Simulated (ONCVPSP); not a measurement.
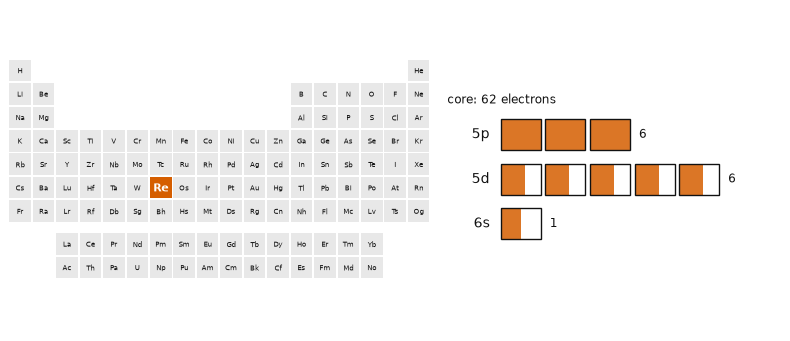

Left, the place of rhenium in the periodic table; right, the valence shells of the reference configuration: a box for each of the 2l + 1 orbitals, shaded by the share of the shell that is filled, with the electron count at the right.

# Pseudopotential generation: Re (part 1 of 2)

System: rhenium (Re, Z = 75), core [Kr] 4d10 4f14 5s2, reference valence 5p6 5d6 6s1, valence charge 13.
Method: ONCV potential, LDA (Perdew-Zunger), fully relativistic, made with ONCVPSP 4.0.1.

Input:
```
# ATOM AND REFERENCE CONFIGURATION
# atsym  z   nc   nv     iexc    psfile
  Re 75.00   11    3        3      upf
#
#   n    l    f
    1    0    2.00
    2    0    2.00
    2    1    6.00
    3    0    2.00
    3    1    6.00
    3    2   10.00
    4    0    2.00
    4    1    6.00
    4    2   10.00
    4    3   14.00
    5    0    2.00
    5    1    6.00
    5    2    6.00
    6    0    1.00
#
# PSEUDOPOTENTIAL AND OPTIMIZATION
# lmax
    2
#
#   l,   rc,      ep,       ncon, nbas, qcut
    0    2.50    0.00    4    8    2.40
    1    1.70    0.00    3    6    9.00
    2    1.90    0.00    4    8    5.90
#
# LOCAL POTENTIAL
# lloc, lpopt,  rc(5),   dvloc0
    4    5    1.55    0.00
#
# VANDERBILT-KLEINMAN-BYLANDER PROJECTORs
# l, nproj, debl
    0    3    2.80
    1    3    1.40
    2    2    0.40
#
# MODEL CORE CHARGE
# icmod, fcfact, rcfact
    0    0.00    0.00
#
# LOG DERIVATIVE ANALYSIS
# epsh1, epsh2, depsh
   -3.00    5.00    0.02
#
# OUTPUT GRID
# rlmax, drl
    6.00    0.01
#
# TEST CONFIGURATIONS
# ncnf
    4
# nvcnf
#   n    l    f
    3
    5    1    6.00
    5    2    5.00
    6    0    2.00
#
    3
    5    1    6.00
    5    2    5.00
    6    0    1.00
#
    3
    5    1    6.00
    5    2    5.00
    6    0    0.00
#
    3
    5    1    6.00
    5    2    4.00
    6    0    2.00
#
```

Hardware: 1 CPU thread, shared host.

Run as:
```bash
oncvpspr.x < Re.dat > Re.out
```

Log (extracts):
```
ONCVPSP  (Optimized Norm-Conservinng Vanderbilt PSeudopotential)
relativistic version 4.0.1

#   n    l    f        energy (Ha)
    1    0    2.00    -2.6276328D+03
    2    0    2.00    -4.5523929D+02
    2    1    6.00    -3.8283985D+02    -4.3569597D+02
    3    0    2.00    -1.0530993D+02
    3    1    6.00    -8.5099871D+01    -9.6575396D+01
    3    2   10.00    -6.7900652D+01    -7.0393413D+01
    4    0    2.00    -2.1887744D+01
    4    1    6.00    -1.5559791D+01    -1.8246029D+01
    4    2   10.00    -9.0768005D+00    -9.5731143D+00
    4    3   14.00    -1.4402914D+00    -1.5327214D+00
    5    0    2.00    -3.0570515D+00
    5    1    6.00    -1.5497199D+00    -1.9545467D+00
    5    2    6.00    -1.4393689D-01    -1.7406283D-01
    6    0    1.00    -2.0414608D-01

Reference configufation results
  iterations    26
  all-electron total energy (Ha)   -1.67080859D+04

Begin loop to  construct optimized pseudo wave functions
and semi-local pseudopoentials for all angular momenta

   Wellstate for l =  0  n =  8 kap= -1
     eigenvalue =   2.5959
     asymptotic potential =   3.0959
     half-point radius =  3.9854

   Wellstate for l =  0  n = 10 kap= -1
     eigenvalue =   5.3959
     asymptotic potential =   5.8959
     half-point radius =  4.4749

Calculating optimized projector #   1

 for l=   0

    Fraction of norm inside rc  0.312755
    Optimizing pswf for qcut=   2.41 a_B^-1,  ecut=   2.89 Ha
    Residual kinetic energy error=  2.56D-03 Ha

    Energy error per electron        Cutoff
         Ha          eV             Ha
         0.01000     0.27211        2.11
         0.00100     0.02721        4.73
         0.00010     0.00272       21.84
         0.00001     0.00027       27.36

Calculating optimized projector #   2

 for l=   0

    Fraction of norm inside rc  0.163697
    Optimizing pswf for qcut=   2.41 a_B^-1,  ecut=   2.89 Ha
    Residual kinetic energy error=  3.40D-01 Ha

    Energy error per electron        Cutoff
         Ha          eV             Ha
         0.01000     0.27211        9.86
         0.00100     0.02721       31.02
         0.00010     0.00272       36.71
         0.00001     0.00027       40.38

Calculating optimized projector #   3

 for l=   0

    Fraction of norm inside rc  0.121446
    Optimizing pswf for qcut=   2.41 a_B^-1,  ecut=   2.89 Ha
    Residual kinetic energy error=  8.75D-01 Ha

    Energy error per electron        Cutoff
         Ha          eV             Ha
         0.01000     0.27211       27.41
         0.00100     0.02721       47.55
         0.00010     0.00272       54.29
         0.00001     0.00027       76.99

WARNING wellstate: negative energy specified for n= 6 l=  1
WARNING scattering state with energy  0.25000000
WARNING will be used for the first projector

   Wellstate for l =  1  n =  6 kap= -2
     eigenvalue =   0.2500
     asymptotic potential =   0.7500
     half-point radius =  3.7325

   Wellstate for l =  1  n =  7 kap= -2
     eigenvalue =   1.6500
     asymptotic potential =   2.1500
     half-point radius =  3.6763

Calculating optimized projector #   1

 for l=   1

    Fraction of norm inside rc  0.860621
    Optimizing pswf for qcut=   8.99 a_B^-1,  ecut=  40.43 Ha
    Residual kinetic energy error=  1.88D-07 Ha

    Energy error per electron        Cutoff
         Ha          eV             Ha
         0.01000     0.27211       17.38
         0.00100     0.02721       25.14
         0.00010     0.00272       30.56
         0.00001     0.00027       34.59

Calculating optimized projector #   2

 for l=   1

    Fraction of norm inside rc  0.077416
    Optimizing pswf for qcut=   8.99 a_B^-1,  ecut=  40.43 Ha
    Residual kinetic energy error=  8.26D-08 Ha

    Energy error per electron        Cutoff
         Ha          eV             Ha
         0.01000     0.27211        8.08
         0.00100     0.02721       22.21
         0.00010     0.00272       28.70
         0.00001     0.00027       33.16

Calculating optimized projector #   3

 for l=   1

    Fraction of norm inside rc  0.082230
    Optimizing pswf for qcut=   8.99 a_B^-1,  ecut=  40.43 Ha
    Residual kinetic energy error=  1.96D-07 Ha

    Energy error per electron        Cutoff
         Ha          eV             Ha
         0.01000     0.27211        9.96
         0.00100     0.02721       24.29
         0.00010     0.00272       30.28
         0.00001     0.00027       34.64

   Wellstate for l =  1  n =  6 kap=  1
     eigenvalue =  -0.5545

   Wellstate for l =  1  n =  7 kap=  1
     eigenvalue =   1.5856

Calculating optimized projector #   1

 for l=   1

    Fraction of norm inside rc  0.913985
    Optimizing pswf for qcut=   8.99 a_B^-1,  ecut=  40.43 Ha
    Residual kinetic energy error=  1.68D-07 Ha

    Energy error per electron        Cutoff
         Ha          eV             Ha
         0.01000     0.27211       10.65
         0.00100     0.02721       23.65
         0.00010     0.00272       29.81
         0.00001     0.00027       34.14

Calculating optimized projector #   2

 for l=   1

    Fraction of norm inside rc  0.078290
    Optimizing pswf for qcut=   8.99 a_B^-1,  ecut=  40.43 Ha
    Residual kinetic energy error=  8.78D-08 Ha

    Energy error per electron        Cutoff
         Ha          eV             Ha
         0.01000     0.27211        9.00
         0.00100     0.02721       19.79
         0.00010     0.00272       27.97
         0.00001     0.00027       32.90

Calculating optimized projector #   3

 for l=   1

    Fraction of norm inside rc  0.097672
    Optimizing pswf for qcut=   8.99 a_B^-1,  ecut=  40.43 Ha
    Residual kinetic energy error=  2.35D-07 Ha

    Energy error per electron        Cutoff
         Ha          eV             Ha
         0.01000     0.27211        9.95
         0.00100     0.02721       22.97
         0.00010     0.00272       29.97
         0.00001     0.00027       34.64

   Wellstate for l =  2  n =  6 kap= -3
     eigenvalue =   0.2561
     asymptotic potential =   0.7561
     half-point radius =  7.7838

Calculating optimized projector #   1

 for l=   2

    Fraction of norm inside rc  0.521734
    Optimizing pswf for qcut=   5.90 a_B^-1,  ecut=  17.38 Ha
    Residual kinetic energy error=  7.72D-05 Ha

    Energy error per electron        Cutoff
         Ha          eV             Ha
         0.01000     0.27211       10.84
         0.00100     0.02721       14.18
         0.00010     0.00272       17.20
         0.00001     0.00027       44.06

Calculating optimized projector #   2

 for l=   2

    Fraction of norm inside rc  0.098728
    Optimizing pswf for qcut=   5.90 a_B^-1,  ecut=  17.38 Ha
    Residual kinetic energy error=  2.31D-05 Ha

    Energy error per electron        Cutoff
         Ha          eV             Ha
         0.01000     0.27211        8.88
         0.00100     0.02721       12.72
         0.00010     0.00272       15.73
         0.00001     0.00027       19.49

   Wellstate for l =  2  n =  6 kap=  2
     eigenvalue =   0.2259

Calculating optimized projector #   1

 for l=   2

    Fraction of norm inside rc  0.565396
    Optimizing pswf for qcut=   5.90 a_B^-1,  ecut=  17.38 Ha
    Residual kinetic energy error=  1.27D-04 Ha

    Energy error per electron        Cutoff
         Ha          eV             Ha
         0.01000     0.27211       11.40
         0.00100     0.02721       14.74
         0.00010     0.00272       17.88
         0.00001     0.00027       56.74

Calculating optimized projector #   2

 for l=   2

    Fraction of norm inside rc  0.090858
    Optimizing pswf for qcut=   5.90 a_B^-1,  ecut=  17.38 Ha
    Residual kinetic energy error=  3.35D-05 Ha

    Energy error per electron        Cutoff
         Ha          eV             Ha
         0.01000     0.27211        9.19
         0.00100     0.02721       13.05
         0.00010     0.00272       16.10
         0.00001     0.00027       21.53

Construct Vanderbilt / Kleinmman-Bylander projectors

B matrix Hermiticity error, ll=  0  kap= -1
   1   2   -1.6741D-04
   1   3   -1.8667D-04
   2   3   -2.0688D-04

  Orthonormal projector coefficients  1.2883E+01  4.6314E+00  9.3031E-01

B matrix Hermiticity error, ll=  1  kap= -2
   1   2    2.5022D-04
   1   3   -4.4955D-04
   2   3    8.7353D-05

  Orthonormal projector coefficients  5.6541E+00 -1.9331E+00  4.0184E-01

B matrix Hermiticity error, ll=  1  kap=  1
   1   2    3.2177D-04
   1   3   -5.4457D-04
   2   3    9.2096D-05

  Orthonormal projector coefficients  6.4260E+00  8.3146E-01 -5.2924E-02

B matrix Hermiticity error, ll=  2  kap= -3
   1   2    2.6537D-05

  Orthonormal projector coefficients  2.4228E+00  9.0562E-01

B matrix Hermiticity error, ll=  2  kap=  2
   1   2    2.8920D-05

  Orthonormal projector coefficients  6.8920E+00  1.4632E+00

 Orthonormal scalar projector coefficients, l =  1
  5.6000E+00 -8.6412E-01  4.2224E-01 -8.3332E-03  2.9276E-04  2.5229E-05

 Orthonormal spin-orbit projector coefficients, l =  1
 -3.1795E+00  1.0642E+00  6.0420E-02  4.1352E-03 -3.3604E-03 -3.5414E-04

 Orthonormal scalar projector coefficients, l =  2
  3.9775E+00  1.3393E+00  1.9553E-02  2.7643E-03

 Orthonormal spin-orbit projector coefficients, l =  2
 -2.0397E+00  7.7950E-02 -6.1929E-02  1.2997E-02

Pseudoatom total energy  -54.772645

Diagnostic tests using Vanderbilt-Kleinman-Bylander pseudopotentials
  relativistic with J = L +/- 1/2 projectors

   l  kap   rcore       rmatch      e in        delta e    norm test   slope test

   0  -1   2.5071214   2.5832430  -0.2041461  -0.0000005   1.0000250   0.9999359
   0  -1   2.5071214   2.5832430   2.5958539   0.0000312   1.0000718   1.0000718
   0  -1   2.5071214   2.5832430   5.3958539   0.0000435   1.0003166   1.0003166

   1  -2   1.7096397   1.7615481  -1.5497199  -0.0001069   1.0002284   1.0001868
   1   1   1.7096397   1.7615481  -1.9545467  -0.0000044   1.0002002   1.0001961
   1  -2   1.7096397   1.7615481   0.2500000  -0.0001742   1.0003354   1.0003354
   1   1   1.7096397   1.7615481   0.1855682   0.0000364   1.0003491   1.0003491
   1  -2   1.7096397   1.7615481   1.6500000  -0.0000780   1.0003658   1.0003658
   1   1   1.7096397   1.7615481   1.5798162   0.0000809   1.0003319   1.0003319

   2  -3   1.9040057   1.9618155  -0.1439369   0.0000000   1.0000658   1.0001037
   2   2   1.9040057   1.9618155  -0.1740628   0.0000133   1.0000764   1.0000991
   2  -3   1.9040057   1.9618155   0.2560631   0.0000079   1.0001597   1.0001597
   2   2   1.9040057   1.9618155   0.2491111   0.0000233   1.0001576   1.0001576

Diagnostic tests using Vanderbilt-Kleinman-Bylander pseudopotentials
  relativistic with scalar and spin-orbit non-local projectors

   l  kap   rcore       rmatch      e in        delta e    norm test   slope test

   0  -1   2.5071214   2.5832430  -0.2041461  -0.0000005   1.0000250   0.9999359
   0  -1   2.5071214   2.5832430   2.5958539   0.0000312   1.0000718   1.0000718
   0  -1   2.5071214   2.5832430   5.3958539   0.0000435   1.0003166   1.0003166

   1  -2   1.7096397   1.7615481  -1.5497199  -0.0001081   1.0002269   1.0001846
   1   1   1.7096397   1.7615481  -1.9545467  -0.0000097   1.0001990   1.0001928
   1  -2   1.7096397   1.7615481   0.2500000  -0.0001735   1.0003365   1.0003365
   1   1   1.7096397   1.7615481   0.1855682   0.0000340   1.0003499   1.0003499
   1  -2   1.7096397   1.7615481   1.6500000  -0.0000808   1.0003668   1.0003668
   1   1   1.7096397   1.7615481   1.5798162   0.0000764   1.0003325   1.0003325

   2  -3   1.9040057   1.9618155  -0.1439369  -0.0001080   0.9999846   0.9994181
   2   2   1.9040057   1.9618155  -0.1740628  -0.0000955   1.0000106   0.9995578
   2  -3   1.9040057   1.9618155   0.2560631  -0.0001343   1.0000839   1.0000839
   2   2   1.9040057   1.9618155   0.2491111  -0.0000991   1.0000789   1.0000789

Ghost test for J = L + 1/2

 Testing for bound ghosts
   n   l    E NL Schr. Eq   E Basis Diag.   E Cutoff

   1   0       -0.204147       -0.201208     55.17

   2   1       -1.549827       -1.549810     76.66

   3   2       -0.143937       -0.138789     94.94

 Testing for highly-localized positive-energy ghosts
       l    <radius>/rc     E Basis Diag.   E Cutoff

       0        0.230518        2.726621     55.17  WARNING - GHOST(+)

Ghost test for J = L - 1/2

 Testing for bound ghosts
   n   l    E NL Schr. Eq   E Basis Diag.   E Cutoff

   1   0       -0.204147       -0.201208     55.17

   2   1       -1.954551       -1.954546     76.66

   3   2       -0.174050       -0.170338     94.94

 Testing for highly-localized positive-energy ghosts
       l    <radius>/rc     E Basis Diag.   E Cutoff

       0        0.230518        2.726621     55.17  WARNING - GHOST(+)

Test configuration 0

   n   l kap    f        eae           eps        diff
   1   0  -1  2.0000-2627.63280701
   2   0  -1  2.0000 -455.23929015
   2   1  -2  4.0000 -382.83984885
   2   1   1  2.0000 -435.69597310
   3   0  -1  2.0000 -105.30993096
   3   1  -2  4.0000  -85.09987135
   3   1   1  2.0000  -96.57539562
   3   2  -3  6.0000  -67.90065213
   3   2   2  4.0000  -70.39341338
   4   0  -1  2.0000  -21.88774375
   4   1  -2  4.0000  -15.55979145
   4   1   1  2.0000  -18.24602867
   4   2  -3  6.0000   -9.07680050
   4   2   2  4.0000   -9.57311432
   4   3  -4  8.0000   -1.44029135
   4   3   3  6.0000   -1.53272136
   5   0  -1  2.0000   -3.05705152
   5   1  -2  4.0000   -1.54971990   -1.54982676   -1.07E-04
   5   1   1  2.0000   -1.95454673   -1.95455111   -4.38E-06
   5   2  -3  3.6000   -0.14393689   -0.14393688    5.54E-09
   5   2   2  2.4000   -0.17406283   -0.17404950    1.33E-05
   6   0  -1  1.0000   -0.20414608   -0.20414655   -4.75E-07
```

(Continued in part 2.) Outcome of the run: generated.

Run time: the ONCVPSP run behind this took 5.6 s of wall time on one thread (processor not recorded).
